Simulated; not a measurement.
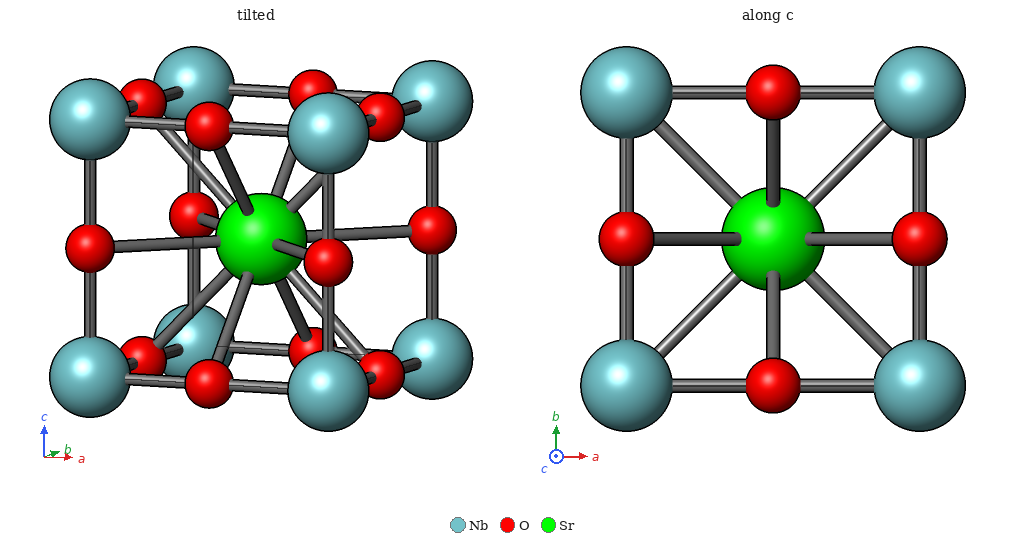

The crystal in a ball-and-stick representation, seen slightly off an axis and along the c axis. The edges of the conventional unit cell are marked. Cell: a = 4.08 Å, b = 4.08 Å, c = 4.08 Å, α = 90.00°, β = 90.00°, γ = 90.00°.

Shown is a generated cell, made by putting these elements into a known structure type (the compound may or may not exist in this form), as it stood before any relaxation. It was the input of a calculation with the program.

Q: Explain the picture.

A: The material is SrNbO3. Space group: Pm-3m (No. 221). Lattice: primitive cubic. Among the common structure types it is cubic perovskite. One cell contains 1 Sr, 1 Nb, 3 O, 5 atoms in all. The neighbours of Nb are six O in an octahedral arrangement at about 2.0 Å. The coordination shell of O holds four Sr and two Nb in a distorted octahedral arrangement (about 2.9 Å to Sr, 2.0 Å to Nb). Each Sr has twelve O in a cuboctahedral arrangement at about 2.9 Å. The bonds build a three-dimensional framework.

Setup: DFT, PAW plane waves, r2SCAN+U; wavefunction cutoff 500 eV, k-points about 0.26 Å⁻¹ apart, Fermi-Dirac smearing of 0.1 eV, U_eff = 2.49 eV on Nb d, collinear spins.

Q: Which atoms carry magnetic moments in this run, and how do they order?

A: The state reached is antiferromagnetic. Sizes: Nb 0.4 μB; net moment 0.0 μB in the run's cell of 10 atoms.

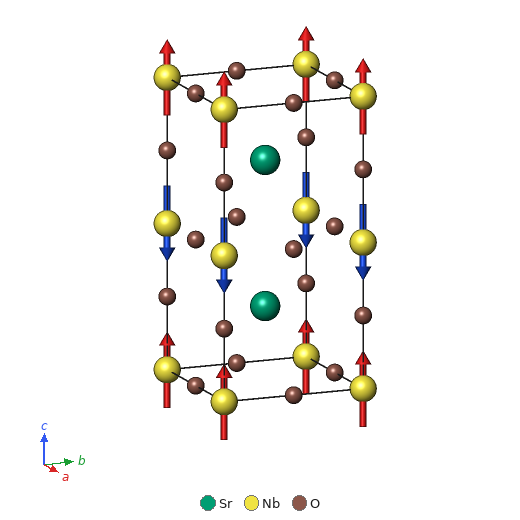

Site moments above 0.25 μB as arrows, small induced ones on non-metal atoms left out (red along the largest or up, blue against, purple across). The run's cell of 10 atoms is drawn, so axes and origin can differ from the first picture.

Q: Metal or not?

A: A metal: bands cross the Fermi level.

Q: What charge does Bader's analysis assign to each element?

A: Sr +1.64 e; Nb +2.53 e; O -1.39 e.

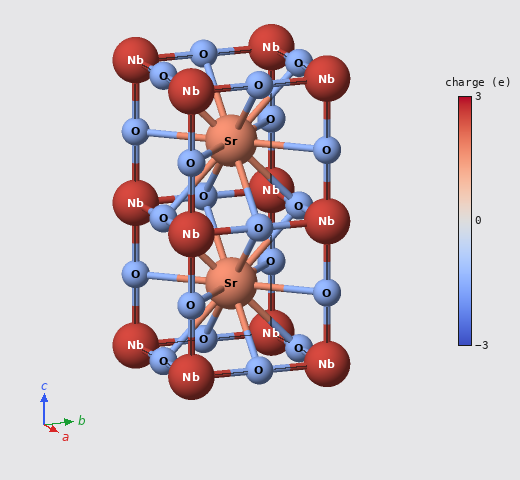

The atoms coloured by those charges. The run's cell of 10 atoms is drawn, so axes and origin can differ from the first picture.

Q: Does this geometry sit at a stationary point of the energy?

A: No. All forces vanish to within 0.01 eV/Å. The pressure is -3.7 GPa, so the cell would contract.

The run behind this (10 atoms in its input) took 3 min on 2 threads (processor not recorded). The command was `dft run input.yaml --threads 2 --pin off --max-ram 5120MiB --backend cpu --events-out ev --progress --plain --runs-dir out`. The program was a development build.
